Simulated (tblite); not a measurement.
# Si4NH9: geometry relaxation (part 1 of 2)

The run: geometry relaxation of Si4NH9. Method and program: GFN2-xTB geometry optimisation, gas phase (tblite 0.8.0).

It belongs to a series of runs on one base structure; here: H on Si replaced by NH2.

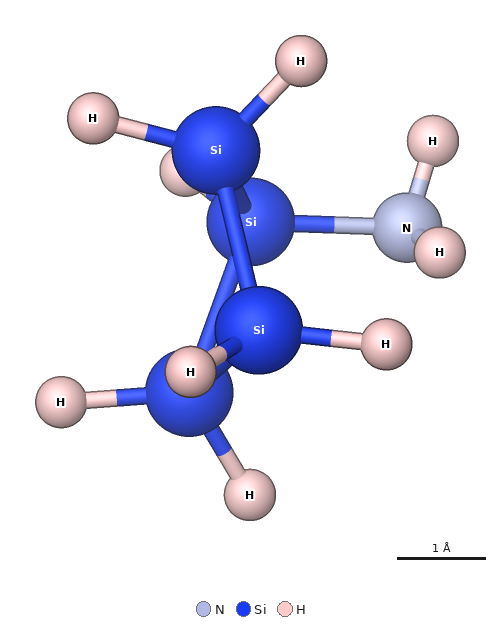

*The structure as given in the input (ball-and-stick view, seen at a tilt).*

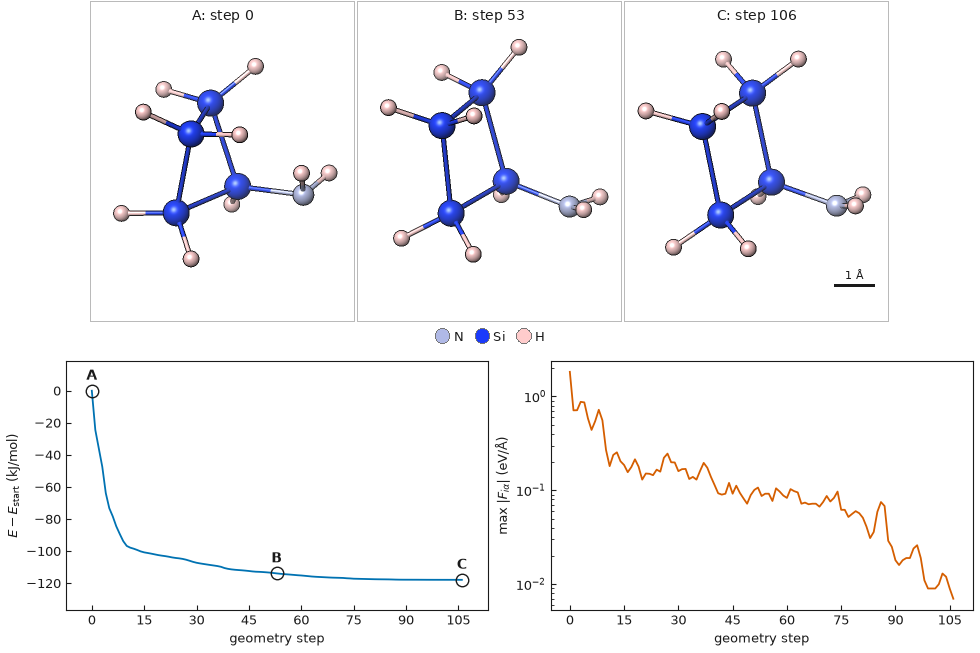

*Frames of the relaxation (ball-and-stick view, seen at a tilt) above the curves, on which the letters mark them (steps are counted from 0).*

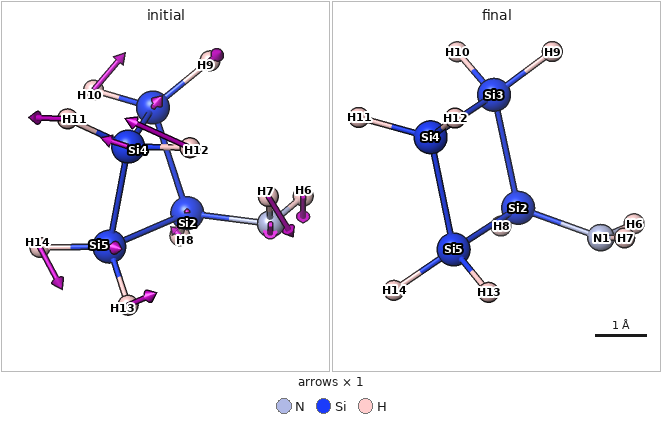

*Before (left) and after (right) the relaxation, at one scale (ball-and-stick view, seen at a tilt). The pink arrows give the displacements, at true length.*

Over 106 geometry steps the energy falls by 117.9 kJ/mol. The largest force component goes from 1.8 to 0.007 eV/Å. The largest move after the best rigid fit is that of H12, 1.50 Å. Largest moves by element: H 1.50 Å, N 0.71 Å, Si 0.59 Å. Among the contacts that change: Si2–Si3 2.233 → 2.373 Å, Si2–Si5 2.228 → 2.357 Å, Si3–Si4 2.243 → 2.355 Å, Si4–Si5 2.249 → 2.355 Å. Among the angles that change: N1–Si2–H8 115.8° → 100.2°, H9–Si3–H10 116.5° → 102.0°, Si2–N1–H7 104.2° → 118.7°. (Atoms are counted from 1 in the order of the input.)

The input that produced these results follows, with the program's output.

## The input
```
{"job": {"kind": "relax", "xc": "GFN2-xTB", "basis": "xTB"}, "charge": 0, "multiplicity": 1}
N      1.805000    -1.097400     0.771000
Si     0.872300    -0.680000    -0.719200
Si     0.294400     1.472300    -0.582800
Si    -1.326700     0.773800     0.801500
Si    -1.282700    -1.135800    -0.384900
H      2.734500    -0.638200     0.651000
H      1.321200    -0.556000     1.541400
H      1.458200    -1.105300    -1.964000
H      1.356500     2.240600     0.046200
H     -0.189600     1.960900    -1.871800
H     -2.597000     1.469500     0.701100
H     -0.783800     0.597500     2.161400
H     -1.550000    -2.325900     0.416700
H     -2.113100    -0.976400    -1.589600
```

The first line tells a small driver script what to run in tblite; the rest is the geometry in Å.

Command:
```bash
OMP_NUM_THREADS=1 python <driver script> task.json out
```

## Output
```
step      E/eV     max force
  0    -389.69529    2.220
  1    -389.94847    0.944
  2    -390.06793    0.852
  3    -390.18688    1.281
  4    -390.35657    1.344
  5    -390.45405    0.729
  6    -390.50714    0.484
  7    -390.57094    0.707
  8    -390.62052    0.961
  9    -390.66694    0.845
 10    -390.69786    0.370
 11    -390.70905    0.250
 12    -390.71584    0.251
 13    -390.72410    0.265
 14    -390.73325    0.249
 15    -390.73955    0.195
 16    -390.74353    0.172
 17    -390.74772    0.188
 18    -390.75239    0.224
 19    -390.75700    0.185
 20    -390.76063    0.164
 21    -390.76372    0.169
 22    -390.76755    0.155
 23    -390.77212    0.162
 24    -390.77558    0.177
 25    -390.77814    0.186
 26    -390.78173    0.238
 27    -390.78689    0.253
 28    -390.79372    0.271
 29    -390.80091    0.260
 30    -390.80670    0.226
 31    -390.81087    0.182
 32    -390.81448    0.177
 33    -390.81797    0.137
 34    -390.82135    0.182
 35    -390.82463    0.197
 36    -390.82805    0.162
 37    -390.83285    0.209
 38    -390.84078    0.195
 39    -390.84599    0.179
 40    -390.84946    0.158
 41    -390.85194    0.112
 42    -390.85377    0.102
 43    -390.85544    0.108
 44    -390.85753    0.135
 45    -390.85988    0.129
 46    -390.86260    0.114
 47    -390.86454    0.128
 48    -390.86534    0.095
 49    -390.86671    0.089
 50    -390.86839    0.115
 51    -390.87038    0.137
 52    -390.87287    0.143
 53    -390.87548    0.123
 54    -390.87787    0.101
 55    -390.88000    0.128
 56    -390.88163    0.096
 57    -390.88348    0.135
 58    -390.88539    0.108
 59    -390.88734    0.089
 60    -390.88888    0.084
 61    -390.89100    0.105
 62    -390.89316    0.118
 63    -390.89546    0.105
 64    -390.89705    0.084
 65    -390.89831    0.080
 66    -390.89947    0.083
 67    -390.90068    0.100
 68    -390.90189    0.087
 69    -390.90286    0.068
 70    -390.90346    0.078
 71    -390.90410    0.090
 72    -390.90485    0.081
 73    -390.90680    0.089
 74    -390.90793    0.109
 75    -390.90966    0.072
 76    -390.91023    0.079
 77    -390.91082    0.066
 78    -390.91136    0.061
 79    -390.91196    0.070
 80    -390.91253    0.058
 81    -390.91307    0.052
 82    -390.91345    0.047
 83    -390.91369    0.040
 84    -390.91390    0.037
 85    -390.91421    0.064
 86    -390.91475    0.078
 87    -390.91544    0.074
 88    -390.91591    0.037
 89    -390.91608    0.032
 90    -390.91616    0.018
 91    -390.91620    0.016
 92    -390.91627    0.019
 93    -390.91632    0.022
 94    -390.91641    0.025
 95    -390.91651    0.028
 96    -390.91663    0.031
 97    -390.91672    0.024
 98    -390.91677    0.013
 99    -390.91679    0.010
100    -390.91681    0.011
101    -390.91684    0.011
102    -390.91686    0.015
103    -390.91689    0.019
104    -390.91693    0.016
105    -390.91696    0.011
106    -390.91698    0.009
```

## Trajectory as extended XYZ (Å, eV, eV/Å), 16 of the 107 frames kept, from step=0 to step=106
```
14
Properties=species:S:1:pos:R:3:forces:R:3 step=0 energy=-389.69529
N     1.8050   -1.0974    0.7710   -0.2530   1.7670  -0.3920
Si    0.8723   -0.6800   -0.7192    1.8280  -1.2600   0.0360
Si    0.2944    1.4723   -0.5828    0.8250   1.7800  -0.4820
Si   -1.3267    0.7738    0.8015   -1.2410   0.7200   1.0430
Si   -1.2827   -1.1358   -0.3849   -1.3270  -1.7240   0.1660
H     2.7345   -0.6382    0.6510   -0.8070  -0.6860   0.4530
H     1.3212   -0.5560    1.5414    0.9340  -0.9890  -0.8500
H     1.4582   -1.1053   -1.9640    0.5820  -0.3900  -0.2460
H     1.3565    2.2406    0.0462    0.1360   0.5500  -0.1320
H    -0.1896    1.9609   -1.8718    0.1150   0.3000   0.0790
H    -2.5970    1.4695    0.7011   -0.1950   0.2620   0.4280
H    -0.7838    0.5975    2.1614   -0.3080   0.1760  -0.0190
H    -1.5500   -2.3259    0.4167   -0.3230  -0.2310  -0.2270
H    -2.1131   -0.9764   -1.5896    0.0330  -0.2750   0.1440
14
Properties=species:S:1:pos:R:3:forces:R:3 step=7 energy=-390.57094
N     1.8173   -0.9897    0.6488   -0.0800  -0.1290  -0.1620
Si    0.8968   -0.7020   -0.8441    0.5450  -0.0520   0.4470
Si    0.3703    1.5674   -0.5878   -0.1010   0.1880  -0.0270
Si   -1.4275    0.8391    0.7873   -0.0390   0.1090   0.0440
Si   -1.3276   -1.2510   -0.2939    0.0100  -0.0870   0.0230
H     2.7934   -0.7326    0.7202   -0.1470  -0.0820  -0.2970
H     1.3868   -0.6922    1.5190   -0.0350  -0.1570  -0.3420
H     1.6743   -1.2526   -1.9971   -0.0730   0.0550   0.4550
H     1.4159    2.4651   -0.0044   -0.3560  -0.1110  -0.2870
H    -0.1421    2.1156   -1.8652    0.1680   0.2040   0.2380
H    -2.7120    1.5853    0.8661    0.3200  -0.1380   0.1080
H    -0.9132    0.6729    2.1804   -0.2650   0.1550  -0.2000
H    -1.7068   -2.5167    0.3941   -0.0050   0.3040  -0.2710
H    -2.1262   -1.1090   -1.5456    0.0560  -0.2600   0.2710
14
Properties=species:S:1:pos:R:3:forces:R:3 step=14 energy=-390.73325
N     1.8415   -1.0605    0.6143    0.0070  -0.1760   0.0240
Si    0.9278   -0.6922   -0.8191   -0.1030   0.2030  -0.1010
Si    0.3416    1.6013   -0.5984   -0.0490  -0.0390   0.0070
Si   -1.4502    0.8520    0.7713    0.0500   0.0040  -0.0430
Si   -1.2904   -1.2634   -0.2792   -0.0400   0.1260   0.0360
H     2.8041   -0.7789    0.6599    0.1840  -0.0180  -0.0810
H     1.4014   -0.7736    1.4706   -0.0300  -0.0630   0.2040
H     1.7388   -1.2862   -1.8912    0.0230  -0.0020   0.0150
H     1.3625    2.5313   -0.0685   -0.1070  -0.0560  -0.0100
H    -0.1027    2.2477   -1.8421    0.0000   0.0480   0.0240
H    -2.7006    1.6102    0.9247    0.0200  -0.0210  -0.0850
H    -1.0007    0.7396    2.1753    0.0030   0.0320   0.0060
H    -1.7472   -2.5077    0.3491    0.0630  -0.0100   0.1030
H    -2.1264   -1.2200   -1.4891   -0.0230  -0.0270  -0.0990
14
Properties=species:S:1:pos:R:3:forces:R:3 step=21 energy=-390.76372
N     1.8477   -1.1034    0.6058    0.0350   0.0050  -0.0090
Si    0.9273   -0.6620   -0.8084   -0.1510  -0.0740  -0.0210
Si    0.3080    1.6206   -0.6122    0.0420  -0.0300   0.0330
Si   -1.4556    0.8653    0.7710   -0.0270  -0.0040  -0.0770
Si   -1.3133   -1.2440   -0.2836    0.1350   0.0100  -0.0060
H     2.8178   -0.8356    0.6152    0.1070  -0.0490  -0.0130
H     1.4587   -0.8673    1.5047   -0.0490  -0.0500   0.0050
H     1.7631   -1.2807   -1.8550   -0.0560   0.0840   0.0060
H     1.3135    2.5430   -0.0643    0.0190   0.0410   0.0640
H    -0.1071    2.3151   -1.8405   -0.0330  -0.0310   0.0090
H    -2.7077    1.6199    0.8793   -0.0460   0.0200  -0.0280
H    -1.0145    0.7783    2.1812   -0.0250   0.0220  -0.0560
H    -1.7074   -2.4862    0.4013    0.0240   0.0750   0.0040
H    -2.1311   -1.2633   -1.5167    0.0250  -0.0170   0.0900
14
Properties=species:S:1:pos:R:3:forces:R:3 step=28 energy=-390.79372
N     1.8812   -1.1431    0.5820   -0.0240  -0.0410  -0.0330
Si    0.9182   -0.6436   -0.7806    0.1880  -0.0830   0.0210
Si    0.3223    1.6365   -0.6038   -0.1120   0.0720   0.0680
Si   -1.4966    0.9048    0.7114    0.0050   0.1250   0.0670
Si   -1.2943   -1.2171   -0.2590   -0.0630  -0.0860  -0.0240
H     2.8733   -0.9527    0.5627   -0.1900  -0.0150   0.1420
H     1.5071   -1.0208    1.5133    0.1990   0.0150  -0.1830
H     1.7392   -1.2075   -1.8621   -0.0280   0.0370  -0.0840
H     1.2704    2.5811   -0.0013    0.0550   0.0540   0.0190
H    -0.1327    2.3385   -1.8134    0.0660  -0.0230  -0.0340
H    -2.7623    1.6396    0.7948   -0.0330   0.0000  -0.0360
H    -1.0665    0.8401    2.1239   -0.0590   0.0170   0.0100
H    -1.6434   -2.4281    0.4868   -0.0040  -0.0540   0.0640
H    -2.1167   -1.3280   -1.4770    0.0000  -0.0190   0.0050
14
Properties=species:S:1:pos:R:3:forces:R:3 step=35 energy=-390.82463
N     1.9309   -1.2662    0.5271   -0.0120   0.0950   0.0900
Si    0.9381   -0.6175   -0.7503    0.1210   0.0330   0.0080
Si    0.3092    1.6866   -0.5520    0.1220  -0.0640  -0.0870
Si   -1.5535    0.9709    0.6554   -0.0940  -0.1300   0.1150
Si   -1.2726   -1.2008   -0.2192   -0.0790  -0.0180   0.0230
H     2.9241   -1.0916    0.5355   -0.0280   0.0100  -0.1210
H     1.5997   -1.1916    1.4780   -0.0500  -0.0180  -0.1060
H     1.6978   -1.0941   -1.9198   -0.0370   0.0360   0.0100
H     1.2294    2.6492    0.0678    0.0270   0.0430   0.0120
H    -0.1052    2.3570   -1.7964    0.1000  -0.0190  -0.0120
H    -2.8442    1.6657    0.6714   -0.0110   0.0080  -0.0490
H    -1.1812    0.9369    2.0809   -0.0660   0.0320   0.0930
H    -1.5724   -2.3724    0.6135    0.0050  -0.0020   0.0340
H    -2.1008   -1.4326   -1.4141    0.0020  -0.0070  -0.0090
```

Timing: the GFN2-xTB geometry optimisation behind this (14 atoms in its input) took 0.71 s (wall time) on one thread of Intel Xeon 6975P-C, with a peak memory of 0.18 GiB. The host was shared, so the time is rough.
